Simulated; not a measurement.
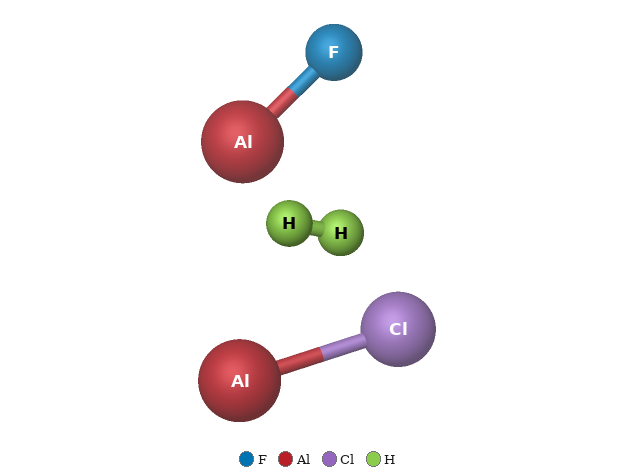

Computed geometry: PBE0-D4/def2-TZVP optimisation. No frequency run is at hand to confirm it as a minimum. Method: RKS PBE0-D4/def2-TZVPP.

> What is the LUMO energy (Kohn–Sham orbital)?

−2.15 eV.

> What is the HOMO energy (Kohn–Sham orbital)?

−6.45 eV.

Time and hardware: the PBE0-D4/def2-TZVPP run behind this (6 atoms in its input) took 2.3 s of wall time on 2 threads of Arm Neoverse V2. The host was shared with other jobs. The program was a development build.
